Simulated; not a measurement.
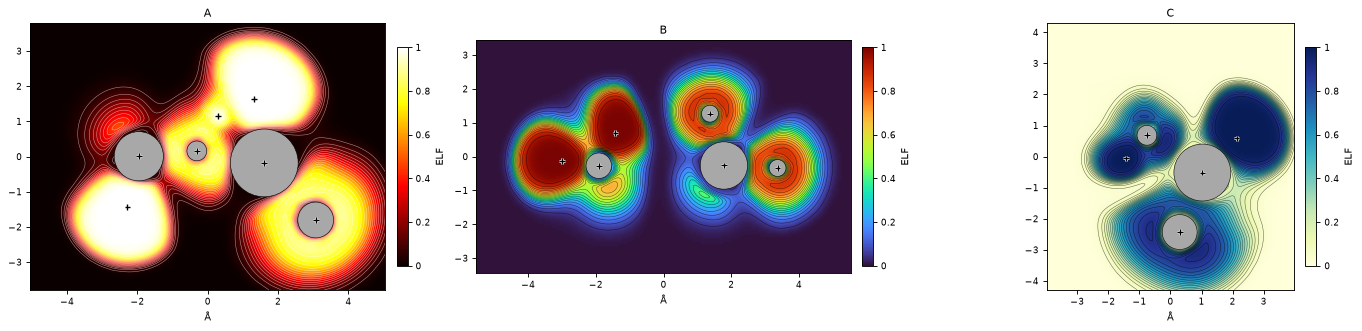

The ELF of 3 systems, each on a plane through atoms (crosses mark nuclei in the plane; grey discs cover the cores).

Method: RKS PBE0-D4/def2-TZVPP.

System 1: CH6GaNS, the plane of atoms S4, Ga1 and H6. The product side of a reaction path; geometry: PBE0-D4/def2-TZVP.

```tsv
atom	x (Å)	y (Å)	z (Å)
Ga	-0.4813	-0.6324	1.6667
N	-0.3024	0.5720	-0.1079
C	0.4540	-0.0647	-1.1932
S	0.8568	0.2390	2.9520
H	0.2326	1.3333	0.3056
H	-1.5351	-1.6805	1.2125
H	-1.1779	0.9528	-0.4526
H	1.4079	-0.4118	-0.7949
H	0.6468	0.6187	-2.0230
H	-0.1014	-0.9262	-1.5651
```

System 2: ClH5MgOSi, the plane of atoms H4, Mg1 and O5. A transition-state structure; geometry: PBE0-D4/def2-TZVP.

```xyz
9

Mg   -0.8798   -0.8109   -1.5968
H     0.9372   -0.8050   -1.9240
Cl   -2.8744   -1.3091   -2.3345
H     0.7918   -0.3514   -0.8959
O     0.0455   -0.0392   -0.0655
Si    0.4173    0.6721    1.3836
H     1.0720    1.9831    1.1467
H     1.3366   -0.2049    2.1510
H    -0.8460    0.8652    2.1354
```

System 3: F2H2Si···CH4, the plane of atoms H9, C2 and H10. The product side of a reaction path; geometry: PBE0-D4/def2-TZVP.

```xyz
10

Si   -0.9603   -0.7043   -1.3907
C     0.9657    0.7574    1.4047
F    -1.8143   -1.2609   -2.6061
F    -0.2976   -1.9454   -0.6578
H    -1.8748   -0.0335   -0.4491
H     1.3518    1.2381    0.5057
H     0.1116    0.1523   -1.9298
H    -0.0640    1.0714    1.5762
H     1.0055   -0.3258    1.2890
H     1.5765    1.0508    2.2580
```

Question: Match each panel to its system.

Answer: Panel A is system 2, ClH5MgOSi: the plane holds Mg, H, Cl, O and Si. Si–O (1.66 Å): the ELF peaks at about 0.85 between the atoms; a polar covalent bond. Panel B is system 3, F2H2Si···CH4: the plane holds Si, C, F and H. C2···Si1 (3.70 Å): the ELF dips to about 0 between them; a weak contact between the two molecules. Panel C is system 1, CH6GaNS: the plane holds Ga, N, S and H. Ga–S (2.05 Å): the ELF peaks at about 0.75 in the valence shell of S, 0.9 Å from its nucleus, and is about 0.60 at the midpoint.

Timing: 3 timed runs behind this (PBE0-D4/def2-TZVPP; inputs of 9 to 10 atoms) needed 1.8 to 3.7 s of wall time each, on 4 threads of Arm Neoverse V1. Launch command: `dft run in.yaml --threads 4 --pin off --events-out ev --progress --plain --max-ram 9574MiB`. The hosts were shared, and the program was a development build.
